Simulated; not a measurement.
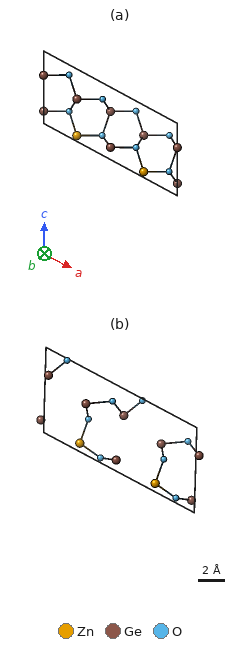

The structure of a crystal of ZnGe3O4 (built on the MgZn3O4-8 type type) before (top) and after (bottom) a relaxation, at one scale.

The picture is a ball-and-stick view of the conventional cell (2 times the calculation's cell), seen along the b axis. Lengths and directions refer to the drawn axes.

Method: DFT, PBEsol, plane waves, PAW.

The input:
```yaml
crystal:
  lattice:
    - [5.85828966, -1.61629644, 0.0]
    - [5.85828966, 1.61629644, 0.0]
    - [-2.65325194, 0.0, 4.90643318]
  atoms:
    - { symbol: Zn, position: [0.25131619, 0.25131619, 0.91995415] }
    - { symbol: Ge, position: [0.75063095, 0.75063095, 0.41572154] }
    - { symbol: Ge, position: [0.49926681, 0.49926681, 0.830192] }
    - { symbol: Ge, position: [0.99983608, 0.99983608, 0.33513509] }
    - { symbol: O, position: [0.06136172, 0.06136172, 0.72887431] }
    - { symbol: O, position: [0.55849377, 0.55849377, 0.22510758] }
    - { symbol: O, position: [0.8087079, 0.8087079, 0.14001681] }
    - { symbol: O, position: [0.30834559, 0.30834559, 0.64291554] }
kpoints:
  mp_grid: { grid: [8, 8, 4] }
hamiltonian:
  xc: pbesol
scf:
  occupations: { method: fermi_dirac, width: 0.03 }
relax:
  f_tol: 0.01
  cell: {}
  max_steps: 120
```

Launched with:
```bash
dft run input.yaml --threads 4 --pin off --max-ram 4608MiB --backend cpu --events-out ev --progress --plain --runs-dir out
```

Question: Describe what moved and what it gained.

Answer: O5 moves most relative to the cell: 1.27 Å along [−1 0 −3]. By element the largest moves are O 1.27 Å, Ge 0.29 Å, Zn 0.21 Å. Cell: a 11.717 → 13.163 Å (+12.3 %), b 3.233 → 3.024 Å (−6.4 %), c 5.578 → 6.555 Å (+17.5 %), β 118.4° → 116.4°. Volume +25.8 %. Among the contacts that change: Ge4–O5 1.959 → 3.726 Å, Ge3–O8 1.968 → 3.669 Å, Ge2–O7 1.955 → 3.639 Å, Ge4–O7 1.970 → 1.840 Å. Near contacts open, among them: Ge2–O7 (1.96 → 3.64 Å), Ge3–O8 (1.97 → 3.67 Å), Ge4–O5 (1.96 → 3.73 Å). Among the angles between lasting bonds that change: O5–Ge3–O6 109.9° → 86.8°, O6–Ge2–O8 107.5° → 87.5°, O6–Ge4–O7 107.6° → 89.8°. The space group stays Cm (No. 8). After 23 accepted moves (27 points after the start) the energy has fallen by 786 meV per atom. The largest force component goes from 1.3 to 0.0016 eV/Å. The pressure goes from 40.22 to 0.00 GPa. At 4 points the geometry stayed and the basis and grid were re-selected for the new cell (energy shift of 28.6 meV per atom at most each time).

The PBEsol relaxation behind this (8 atoms in its input) took 4.3 min of wall time on 4 threads of Arm Neoverse V1, with a peak memory of 0.69 GiB. The host was shared with other jobs. The program was a development build.
